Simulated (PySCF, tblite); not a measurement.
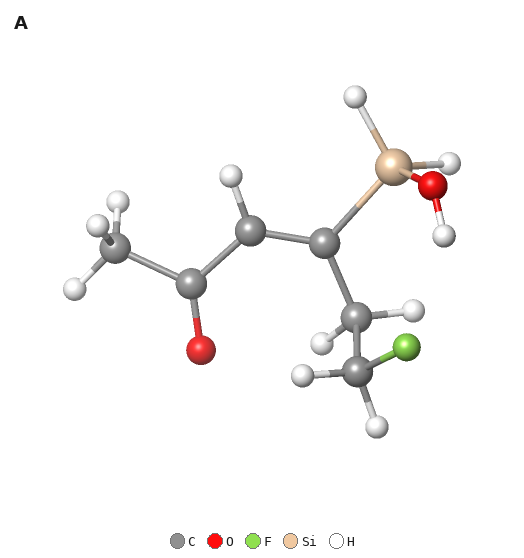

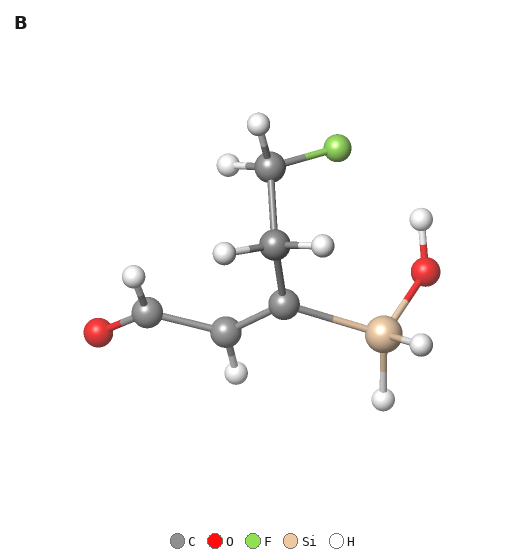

Two related species, optimised with GFN2-xTB; properties computed with PySCF 2.14.0. Both: charge 0, singlet.

Identify both.

Answer. A is C6H11FO2Si (CC(=O)/C=C(\CCF)[SiH2]O), B is C5H9FO2Si (O=C/C=C(\CCF)[SiH2]O).

Compare them. With PBE0/pcSseg-1: dipole moment (D), HOMO–LUMO gap (eV), HOMO energy (Kohn–Sham orbital) (eV), shielding of Si (ppm), Hirshfeld charge of Si (e), IAO charge of Si (e). With GFN2-xTB: mean Si–C length (Å), mean Si–H length (Å), mean Si–O length (Å).

```json
{"quantity": "dipole moment (D)", "A": "1.69", "B": "3.74"}
{"quantity": "HOMO–LUMO gap (eV)", "A": "5.27", "B": "5.18"}
{"quantity": "HOMO energy (Kohn–Sham orbital) (eV)", "A": "−7.33", "B": "−7.52"}
{"quantity": "shielding of Si (ppm)", "A": "368.1", "B": "365.3"}
{"quantity": "Hirshfeld charge of Si (e)", "A": "0.39", "B": "0.40"}
{"quantity": "IAO charge of Si (e)", "A": "1.02", "B": "1.02"}
{"quantity": "mean Si–C length (Å)", "A": "1.906", "B": "1.910"}
{"quantity": "mean Si–H length (Å)", "A": "1.461", "B": "1.459"}
{"quantity": "mean Si–O length (Å)", "A": "1.616", "B": "1.615"}
```

Each is one conformer, and GFN2-xTB frequency runs at these geometries show minima.

The geometry is semi-empirical. Around Si such bond lengths and angles can be off by a tenth of an ångström or more and by several degrees, and values that hang on the shape move with them.

Wall-clock times with 18 to 21 atoms in the input: PBE0/pcSseg-1 NMR shielding in PySCF (2 runs), 35 to 49 s each. They ran on one thread of Arm Neoverse V1. The hosts were shared with other jobs, which can slow a run.
